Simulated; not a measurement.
**Geometry relaxation, with input and output: GaNH₇ClO**

System: GaNH₇ClO.
Method: RKS PBE/def2-SVP.

The input holds or restrains some coordinates. It belongs to a series of runs on one base structure; here: pulled along the bonds that form and break, towards end B. Figures and captions count atoms from 1; the log counts them from 0 in places.

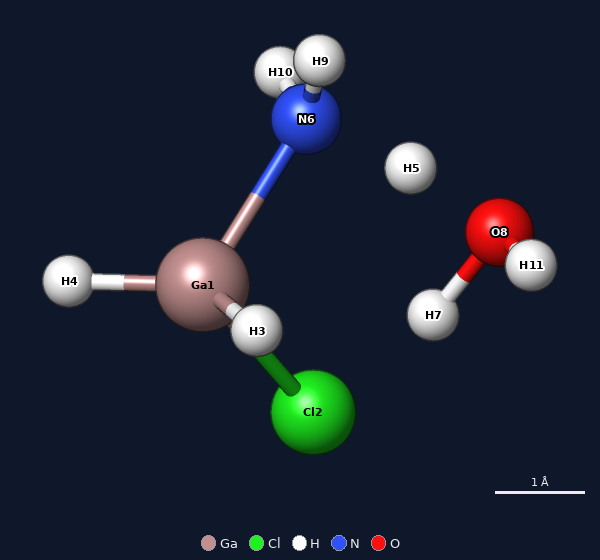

**Figure 1.** The structure as given in the input (ball-and-stick view, seen at a tilt; atoms are numbered from 1 in the order of the input). Sticks mark near contacts. Bond lengths as drawn: Cl–Ga 2.61 Å, Ga–H 1.55 Å, Ga–N 2.25 Å, H–N 1.01 to 1.02 Å and H–O 0.96 to 1.27 Å.

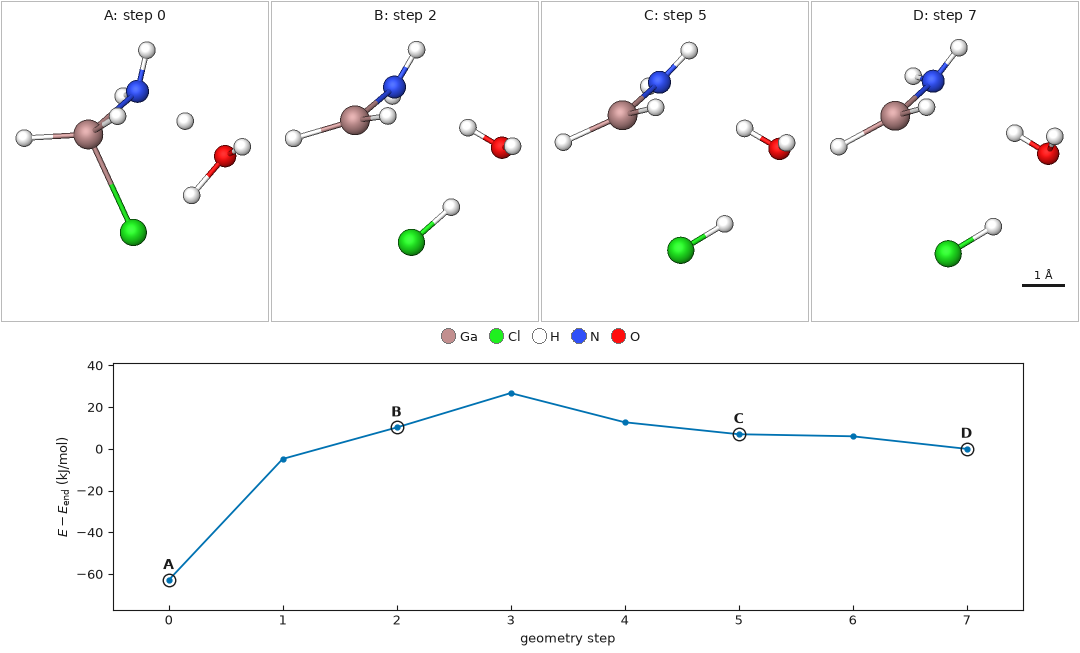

**Figure 2.** Frames of the restrained relaxation (ball-and-stick view, seen at a tilt) above the curves, on which the letters mark them (the first geometry is step 0 here and step 1 in the log).

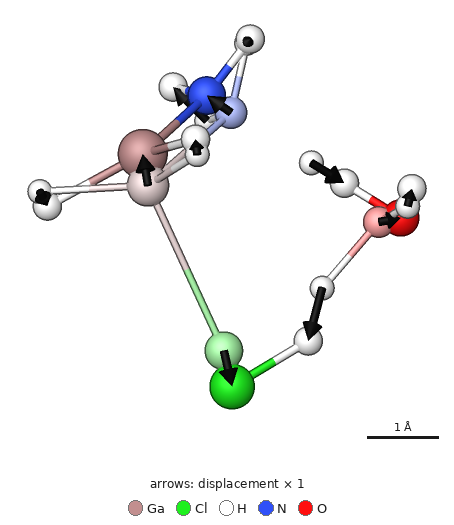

**Figure 3.** Start (faint) and end (solid) with the displacements as black arrows, at true length (ball-and-stick view, seen at a tilt). The two geometries are laid on each other by the best rigid fit. H7 moves most after the best rigid fit: 0.81 Å. Largest moves by element: H 0.81 Å, Cl 0.52 Å, Ga 0.46 Å, N 0.42 Å, O 0.32 Å. Distances before and after: H7–O8 1.269 → 2.256 Å, Ga1–Cl2 2.613 → 3.536 Å, Cl2–H7 1.753 → 1.319 Å, Ga1–N6 2.251 → 1.902 Å. New bonds form: Cl2–H7 (1.75 → 1.32 Å), H5–O8 (1.28 → 0.98 Å). Among the angles that change: H3–Ga1–N6 104.5° → 112.5°, H3–Ga1–H4 125.5° → 129.6°, Ga1–N6–H10 116.6° → 120.1°. Over 7 geometry steps the energy rises by 62.9 kJ/mol. Largest force component: 2.5 eV/Å at the start, 0.78 eV/Å at the end. (Atoms are counted from 1 in the order of the input.)

The input that produced these results follows, with the program's output.

**Input file**
```yaml
crystal:
  periodic: [false, false, false]
  atoms:
    - { symbol: Ga, position_ang: [-1.2944, -0.7292, -0.7078] }
    - { symbol: Cl, position_ang: [-0.7818, 1.7158, -1.4749] }
    - { symbol: H, position_ang: [-0.4274, -1.5789, -1.6742] }
    - { symbol: H, position_ang: [-2.8181, -0.886, -0.4947] }
    - { symbol: H, position_ang: [0.9078, 0.263, 0.7138] }
    - { symbol: "N", position_ang: [-0.0525, -0.558, 1.1617] }
    - { symbol: H, position_ang: [0.7156, 1.5634, -0.5768] }
    - { symbol: O, position_ang: [1.6708, 1.0995, 0.1182] }
    - { symbol: H, position_ang: [0.3824, -1.405, 1.5113] }
    - { symbol: H, position_ang: [-0.4798, -0.0799, 1.9487] }
    - { symbol: H, position_ang: [2.1774, 0.5954, -0.5253] }
basis:
  gaussian: { orbitals: def2-SVP }
hamiltonian:
  xc: pbe
relax:
  f_tol: 0.15
  max_steps: 25
  restrain:
    - { distance: [0, 5], at: 1.93, k: 30.0 }
    - { distance: [4, 7], at: 0.97, k: 30.0 }
    - { distance: [6, 1], at: 1.33, k: 30.0 }
    - { distance: [0, 1], at: 3.54, k: 30.0 }
    - { distance: [4, 5], at: 2.32, k: 30.0 }
    - { distance: [6, 7], at: 2.27, k: 30.0 }
```

Run as:
```bash
dft run input.yaml --threads 2 --pin off --max-ram 3072MiB --backend cpu --events-out ev --progress --plain --runs-dir out
```

**Output**
```
The last accepted step is kept in [file] (removed where the run ends without a failure and the disk answers)
Engine: dft, aarch64-unknown-linux-gnu
Functional definition: PBE
  parameter kappa = 0.804
  parameter beta = 0.06672455060314922
  exchange = pbe_x(kappa = kappa, mu = beta*pi^2/3)
  correlation = pbe_c(beta = beta)
1271 factors; their error is unknown
mean field evaluation 1: about -68511.5572 eV, gradient 7.6e1 eV
mean field evaluation 2: about -68425.8293 eV, gradient 1.8e2 eV
mean field evaluation 4: about -68521.4863 eV, gradient 1.8e1 eV
mean field evaluation 8: about -68522.1946 eV, gradient 1.7e-1 eV
mean field evaluation 16: about -68522.1380 eV, gradient 4.2e-4 eV
mean field -68522.13796834 eV, -2518.1421243632 hartree, gradient 3.1e-5 eV, S^2 0.000000; 0 other end points of the search recorded, 0 dependent functions left out
the calculation of the forces begins
reference -68522.13800937 eV, -2518.1421258712 hartree; 35, 35 occupied and 78, 78 virtual orbitals, 1271 factors
relax step   1: F+E_penalty+E_count = -68522.13796834 eV  Δ(F+E_penalty+E_count) = +0.000e0 eV  max|allowed force component| = 2.483e0 eV/Å  E_restraint = 47.96178004 eV  max|allowed force component, restraints' pulls added| = 3.189e1 eV/Å  Δτ_max = 0.0000 Å  (29 SCF iters, accepted)
  distance Ga 0 - N 5 = 2.2509 Å
  distance H 4 - O 7 = 1.2793 Å
  distance H 6 - Cl 1 = 1.7527 Å
  distance Ga 0 - Cl 1 = 2.6133 Å
  distance H 4 - N 5 = 1.3405 Å
  distance H 6 - O 7 = 1.2691 Å
these checks for a lower state are left out or cut short: starts, cluster_reference, orbital_swaps, neighbouring_geometries, increment
1271 factors; their error is unknown
mean field -68521.53596395 eV, -2518.1200011099 hartree, gradient 1.8e-5 eV, S^2 0.000000; 0 other end points of the search recorded, 0 dependent functions left out
the calculation of the forces begins
reference -68521.53600520 eV, -2518.1200026260 hartree; 35, 35 occupied and 78, 78 virtual orbitals, 1271 factors
relax step   2: F+E_penalty+E_count = -68521.53596395 eV  Δ(F+E_penalty+E_count) = +6.020e-1 eV  max|allowed force component| = 2.180e0 eV/Å  E_restraint = 19.90965058 eV  max|allowed force component, restraints' pulls added| = 2.086e1 eV/Å  Δτ_max = 0.1949 Å  (33 SCF iters, accepted)
  distance Ga 0 - N 5 = 2.0876 Å
  distance H 4 - O 7 = 1.1126 Å
  distance H 6 - Cl 1 = 1.5282 Å
  distance Ga 0 - Cl 1 = 2.9778 Å
  distance H 4 - N 5 = 1.6518 Å
  distance H 6 - O 7 = 1.5770 Å
these checks for a lower state are left out or cut short: starts, cluster_reference, orbital_swaps, neighbouring_geometries, increment
1271 factors; their error is unknown
mean field evaluation 32: about -68521.3798 eV, gradient 2.9e-5 eV
mean field -68521.37976375 eV, -2518.1142608583 hartree, gradient 1.5e-5 eV, S^2 0.000000; 0 other end points of the search recorded, 0 dependent functions left out
the calculation of the forces begins
reference -68521.37980506 eV, -2518.1142623766 hartree; 35, 35 occupied and 78, 78 virtual orbitals, 1271 factors
relax step   3: F+E_penalty+E_count = -68521.37976375 eV  Δ(F+E_penalty+E_count) = +1.562e-1 eV  max|allowed force component| = 1.822e0 eV/Å  E_restraint = 4.57287073 eV  max|allowed force component, restraints' pulls added| = 9.716e0 eV/Å  Δτ_max = 0.1983 Å  (34 SCF iters, accepted)
  distance Ga 0 - N 5 = 1.9583 Å
  distance H 4 - O 7 = 0.9455 Å
  distance H 6 - Cl 1 = 1.3360 Å
  distance Ga 0 - Cl 1 = 3.2463 Å
  distance H 4 - N 5 = 2.0009 Å
  distance H 6 - O 7 = 1.9304 Å
these checks for a lower state are left out or cut short: starts, cluster_reference, orbital_swaps, neighbouring_geometries, increment
1271 factors; their error is unknown
mean field -68521.20872641 eV, -2518.1079753521 hartree, gradient 1.5e-5 eV, S^2 0.000000; 0 other end points of the search recorded, 0 dependent functions left out
the calculation of the forces begins
reference -68521.20876796 eV, -2518.1079768790 hartree; 35, 35 occupied and 78, 78 virtual orbitals, 1271 factors
relax step   4: F+E_penalty+E_count = -68521.20872641 eV  Δ(F+E_penalty+E_count) = +1.710e-1 eV  max|allowed force component| = 1.495e0 eV/Å  E_restraint = 0.07800413 eV  max|allowed force component, restraints' pulls added| = 2.150e0 eV/Å  Δτ_max = 0.1948 Å  (35 SCF iters, accepted)
  distance Ga 0 - N 5 = 1.8937 Å
  distance H 4 - O 7 = 0.9472 Å
  distance H 6 - Cl 1 = 1.2897 Å
  distance Ga 0 - Cl 1 = 3.5149 Å
  distance H 4 - N 5 = 2.2950 Å
  distance H 6 - O 7 = 2.2479 Å
these checks for a lower state are left out or cut short: starts, cluster_reference, orbital_swaps, neighbouring_geometries, increment
1271 factors; their error is unknown
mean field -68521.35367277 eV, -2518.1133020325 hartree, gradient 2.2e-5 eV, S^2 0.000000; 0 other end points of the search recorded, 0 dependent functions left out
the calculation of the forces begins
reference -68521.35371463 eV, -2518.1133035709 hartree; 35, 35 occupied and 78, 78 virtual orbitals, 1271 factors
relax step   5: F+E_penalty+E_count = -68521.35367277 eV  Δ(F+E_penalty+E_count) = -1.449e-1 eV  max|allowed force component| = 9.257e-1 eV/Å  E_restraint = 0.02602004 eV  max|allowed force component, restraints' pulls added| = 1.231e0 eV/Å  Δτ_max = 0.1949 Å  (30 SCF iters, accepted)
  distance Ga 0 - N 5 = 1.9004 Å
  distance H 4 - O 7 = 0.9707 Å
  distance H 6 - Cl 1 = 1.3114 Å
  distance Ga 0 - Cl 1 = 3.5365 Å
  distance H 4 - N 5 = 2.3050 Å
  distance H 6 - O 7 = 2.2534 Å
these checks for a lower state are left out or cut short: starts, cluster_reference, orbital_swaps, neighbouring_geometries, increment
1271 factors; their error is unknown
mean field -68521.41320224 eV, -2518.1154897003 hartree, gradient 2.2e-5 eV, S^2 0.000000; 0 other end points of the search recorded, 0 dependent functions left out
the calculation of the forces begins
reference -68521.41324430 eV, -2518.1154912458 hartree; 35, 35 occupied and 78, 78 virtual orbitals, 1271 factors
relax step   6: F+E_penalty+E_count = -68521.41320224 eV  Δ(F+E_penalty+E_count) = -5.953e-2 eV  max|allowed force component| = 8.059e-1 eV/Å  E_restraint = 0.02008932 eV  max|allowed force component, restraints' pulls added| = 1.054e0 eV/Å  Δτ_max = 0.2000 Å  (29 SCF iters, accepted)
  distance Ga 0 - N 5 = 1.8996 Å
  distance H 4 - O 7 = 0.9731 Å
  distance H 6 - Cl 1 = 1.3229 Å
  distance Ga 0 - Cl 1 = 3.5364 Å
  distance H 4 - N 5 = 2.3076 Å
  distance H 6 - O 7 = 2.2563 Å
these checks for a lower state are left out or cut short: starts, cluster_reference, orbital_swaps, neighbouring_geometries, increment
1271 factors; their error is unknown
mean field evaluation 64: about -68521.4234 eV, gradient 1.8e-5 eV
mean field -68521.42343012 eV, -2518.1158655681 hartree, gradient 1.8e-5 eV, S^2 0.000000; 0 other end points of the search recorded, 0 dependent functions left out
the calculation of the forces begins
reference -68521.42347217 eV, -2518.1158671131 hartree; 35, 35 occupied and 78, 78 virtual orbitals, 1271 factors
relax step   7: F+E_penalty+E_count = -68521.42343012 eV  Δ(F+E_penalty+E_count) = -1.023e-2 eV  max|allowed force component| = 9.936e-1 eV/Å  E_restraint = 0.01945034 eV  max|allowed force component, restraints' pulls added| = 1.272e0 eV/Å  Δτ_max = 0.1865 Å  (34 SCF iters, accepted)
  distance Ga 0 - N 5 = 1.8994 Å
  distance H 4 - O 7 = 0.9830 Å
  distance H 6 - Cl 1 = 1.3326 Å
  distance Ga 0 - Cl 1 = 3.5327 Å
  distance H 4 - N 5 = 2.3133 Å
  distance H 6 - O 7 = 2.2606 Å
these checks for a lower state are left out or cut short: starts, cluster_reference, orbital_swaps, neighbouring_geometries, increment
1271 factors; their error is unknown
mean field -68521.48587613 eV, -2518.1181604164 hartree, gradient 2.2e-5 eV, S^2 0.000000; 0 other end points of the search recorded, 0 dependent functions left out
the calculation of the forces begins
reference -68521.48591802 eV, -2518.1181619561 hartree; 35, 35 occupied and 78, 78 virtual orbitals, 1271 factors
relax step   8: F+E_penalty+E_count = -68521.48587613 eV  Δ(F+E_penalty+E_count) = -6.245e-2 eV  max|allowed force component| = 7.788e-1 eV/Å  E_restraint = 0.01920826 eV  max|allowed force component, restraints' pulls added| = 1.118e-1 eV/Å  Δτ_max = 0.1443 Å  (29 SCF iters, accepted)
  distance Ga 0 - N 5 = 1.9019 Å
  distance H 4 - O 7 = 0.9788 Å
  distance H 6 - Cl 1 = 1.3192 Å
  distance Ga 0 - Cl 1 = 3.5357 Å
  distance H 4 - N 5 = 2.3111 Å
  distance H 6 - O 7 = 2.2558 Å
1271 factors; their error is unknown
mean field -68521.48587613 eV, -2518.1181604164 hartree, gradient 2.2e-5 eV, S^2 0.000000; 1 other end points of the search recorded, 0 dependent functions left out
the calculation of the forces begins
reference -68521.48591802 eV, -2518.1181619561 hartree; 35, 35 occupied and 78, 78 virtual orbitals, 1271 factors
Total energy: -68521.48591802 eV, -2518.1181619561 hartree
Atom 0 at    -1.284479    -1.063900    -0.398191 Å, force     0.465391     0.219119     0.584621 eV/Å
Atom 1 at    -0.767562     2.158876    -1.757522 Å, force     0.220620    -0.148201     0.164990 eV/Å
Atom 2 at    -0.418173    -1.732180    -1.524989 Å, force     0.017043    -0.019083    -0.020723 eV/Å
Atom 3 at    -2.773557    -0.589996    -0.436553 Å, force    -0.042626     0.009903     0.041220 eV/Å
Atom 4 at     1.293964     0.681840     0.700183 Å, force    -0.394680    -0.189128     0.268540 eV/Å
Atom 5 at    -0.330450    -0.872325     1.235982 Å, force    -0.263640     0.104117    -0.778794 eV/Å
Atom 6 at     0.388528     2.039160    -1.133528 Å, force     0.048449    -0.137457     0.109772 eV/Å
Atom 7 at     1.986422     1.132869     0.175670 Å, force    -0.182154     0.191674    -0.334471 eV/Å
Atom 8 at     0.448669    -1.506645     1.431661 Å, force     0.011084    -0.049953     0.034073 eV/Å
Atom 9 at    -0.831603    -0.648244     2.099997 Å, force     0.020760     0.013526     0.033977 eV/Å
Atom 10 at     2.288242     0.400646    -0.392708 Å, force     0.099754     0.005483    -0.103204 eV/Å
Dipole moment:     0.115804    -0.499164     0.319139 e Å
```

**Trajectory as extended XYZ (Å, eV, eV/Å), 8 frames, from step=1 to step=8**
```
11
Properties=species:S:1:pos:R:3:forces:R:3 step=1 energy=-68522.13797
Ga   -1.2944   -0.7292   -0.7078    1.1337   0.9148   0.9437
Cl   -0.7818    1.7158   -1.4749    0.2114  -0.9995   0.6629
H    -0.4274   -1.5789   -1.6742    0.3242  -0.1334  -0.1529
H    -2.8181   -0.8860   -0.4947   -0.3270   0.1900   0.2349
H     0.9078    0.2630    0.7138   -0.8053  -0.7903   0.3385
N    -0.0525   -0.5580    1.1617    0.3422   1.3006  -2.3609
H     0.7156    1.5634   -0.5768    1.5418  -0.9702   1.0054
O     1.6708    1.0995    0.1182   -2.4835   1.3625  -0.6042
H     0.3824   -1.4050    1.5113    0.1052  -0.6198   0.1257
H    -0.4798   -0.0799    1.9487   -0.4209   0.1588   0.4319
H     2.1774    0.5954   -0.5253    0.3782  -0.4134  -0.6250
11
Properties=species:S:1:pos:R:3:forces:R:3 step=2 energy=-68521.53596
Ga   -1.2925   -0.8923   -0.6012    1.1371   0.6160   1.5050
Cl   -0.6956    1.8838   -1.4976    1.0627  -0.8885   1.0216
H    -0.4216   -1.5849   -1.6769    0.3064  -0.1352  -0.1740
H    -2.8266   -0.8865   -0.4900   -0.4401   0.2256   0.1097
H     1.0246    0.3599    0.6557    0.6280   0.2091  -0.5954
N    -0.1877   -0.6458    1.1529    0.0650   0.7020  -1.6170
H     0.5667    1.6202   -0.6774   -0.2717  -0.0239  -0.1280
O     1.7561    1.0590    0.1928   -2.1804   0.2945   0.2969
H     0.3787   -1.4165    1.5162   -0.0683  -0.3009  -0.0808
H    -0.4893   -0.0829    1.9557   -0.4590  -0.1515  -0.0294
H     2.1872    0.5860   -0.5300    0.2203  -0.5471  -0.3085
11
Properties=species:S:1:pos:R:3:forces:R:3 step=3 energy=-68521.37976
Ga   -1.3023   -1.0193   -0.5157    0.9170   0.3564   1.1837
Cl   -0.6505    1.9960   -1.5266    0.0414  -0.3154   0.1597
H    -0.4191   -1.5847   -1.6777    0.1352  -0.1485   0.0287
H    -2.8351   -0.8816   -0.4905   -0.4264   0.2224   0.0273
H     1.1724    0.4581    0.6148   -1.8140  -1.8224   0.7979
N    -0.3272   -0.7488    1.1609    0.2581   0.2912  -0.1663
H     0.4233    1.6997   -0.7889    0.2073   0.0795   0.1848
O     1.8678    1.0104    0.2903    1.5519   1.8142  -1.4957
H     0.3793   -1.4201    1.5138   -0.2688   0.1596  -0.4545
H    -0.4966   -0.0868    1.9510   -0.4801  -0.5695  -0.6900
H     2.1880    0.5772   -0.5314   -0.1215  -0.0674   0.4244
11
Properties=species:S:1:pos:R:3:forces:R:3 step=4 energy=-68521.20873
Ga   -1.3430   -1.1386   -0.4490    0.4759   0.4942   0.4621
Cl   -0.6859    2.1086   -1.6233   -0.4886  -0.0397  -0.2778
H    -0.4257   -1.6174   -1.6448   -0.0403  -0.2135   0.1919
H    -2.8771   -0.8548   -0.4920   -0.0997   0.0696   0.0364
H     1.3430    0.4925    0.7024   -1.4947  -1.2123   0.6563
N    -0.4437   -0.8612    1.1943    1.1610  -0.1102   0.2428
H     0.3413    1.8343   -0.8934    0.7148  -0.1136   0.5365
O     2.0398    1.0154    0.3305    1.1479   1.0381  -1.4794
H     0.4139   -1.4023    1.4737   -0.8025   0.4297  -0.5262
H    -0.5773   -0.1496    1.9370   -0.5199  -0.4720  -0.4146
H     2.2147    0.5732   -0.5353   -0.0539   0.1297   0.5721
11
Properties=species:S:1:pos:R:3:forces:R:3 step=5 energy=-68521.35367
Ga   -1.3370   -1.1134   -0.4545    0.4390   0.2578   0.6614
Cl   -0.7006    2.1508   -1.6574    0.0008  -0.1770   0.0969
H    -0.4251   -1.6948   -1.6051   -0.0351  -0.0707   0.1376
H    -2.8786   -0.8298   -0.4808    0.0273   0.0976   0.0183
H     1.3597    0.5049    0.6753   -0.6286  -0.4772   0.2734
N    -0.4257   -0.8579    1.1934    0.4061   0.3753   0.3600
H     0.3320    1.9060   -0.8870    0.2795  -0.0385   0.1472
O     2.0594    1.0482    0.2785    0.2087   0.2622  -0.9205
H     0.4390   -1.3806    1.4535   -0.6281   0.3312  -0.2991
H    -0.7140   -0.2651    2.0142    0.0132  -0.7813  -0.9257
H     2.2909    0.5318   -0.5302   -0.0826   0.2205   0.4506
11
Properties=species:S:1:pos:R:3:forces:R:3 step=6 energy=-68521.41320
Ga   -1.3325   -1.1284   -0.4400    0.4639   0.2523   0.7010
Cl   -0.7044    2.1333   -1.6535    0.2617  -0.1031   0.2158
H    -0.4226   -1.7632   -1.5606   -0.0403  -0.0383   0.0903
H    -2.8609   -0.7795   -0.4772    0.0408   0.0666   0.0121
H     1.3174    0.5317    0.6361   -0.5694  -0.4041   0.2571
N    -0.4170   -0.8798    1.2058    0.1927   0.2632   0.1721
H     0.4102    2.0814   -0.9430   -0.0326  -0.1928   0.0187
O     2.0341    1.0629    0.2473    0.1788   0.2843  -0.7389
H     0.4400   -1.4085    1.4622   -0.5098   0.2570  -0.2381
H    -0.7647   -0.3679    2.0504    0.0979  -0.5600  -0.8059
H     2.3005    0.5181   -0.5275   -0.0836   0.1748   0.3159
11
Properties=species:S:1:pos:R:3:forces:R:3 step=7 energy=-68521.42343
Ga   -1.2816   -1.0705   -0.4384    0.3281   0.1293   0.7009
Cl   -0.7768    2.1956   -1.6866    0.4982  -0.2589   0.3790
H    -0.3905   -1.7524   -1.5421    0.0077   0.0337   0.0315
H    -2.7953   -0.6666   -0.4791    0.0307   0.0449   0.0060
H     1.2659    0.6716    0.6264   -0.1307  -0.3357   0.1271
N    -0.3716   -0.8530    1.2146   -0.0547   0.1025   0.4233
H     0.3490    1.9867   -1.0050   -0.1643  -0.0026  -0.1605
O     2.0433    1.0846    0.1890   -0.0091  -0.3940  -0.9442
H     0.4432   -1.4423    1.4708   -0.3745   0.2499  -0.2895
H    -0.8195   -0.5357    2.1105    0.2523  -0.2681  -0.9936
H     2.3339    0.3822   -0.4600   -0.3839   0.6989   0.7198
11
Properties=species:S:1:pos:R:3:forces:R:3 step=8 energy=-68521.48588
Ga   -1.2845   -1.0639   -0.3982    0.4654   0.2191   0.5846
Cl   -0.7676    2.1589   -1.7575    0.2206  -0.1482   0.1650
H    -0.4182   -1.7322   -1.5250    0.0170  -0.0191  -0.0207
H    -2.7736   -0.5900   -0.4366   -0.0426   0.0099   0.0412
H     1.2940    0.6818    0.7002   -0.3947  -0.1891   0.2685
N    -0.3305   -0.8723    1.2360   -0.2636   0.1041  -0.7788
H     0.3885    2.0392   -1.1335    0.0484  -0.1375   0.1098
O     1.9864    1.1329    0.1757   -0.1822   0.1917  -0.3345
H     0.4487   -1.5066    1.4317    0.0111  -0.0500   0.0341
H    -0.8316   -0.6482    2.1000    0.0208   0.0135   0.0340
H     2.2882    0.4006   -0.3927    0.0998   0.0055  -0.1032
```

**Key numbers**

| quantity | value |
| --- | --- |
| outcome | converged under the restraints of the input |
| total energy | −68521.4859 eV |
| mean-field energy | −68521.4859 eV |
| largest force (length of the vector) at the end, held atoms and coordinates included | 0.829 eV/Å |
| hardware | 2 threads of Arm Neoverse V2, 24 GiB of memory available, shared host |
| wall time | 17 s (CPU time 33 s) |
| peak memory | 0.16 GiB |
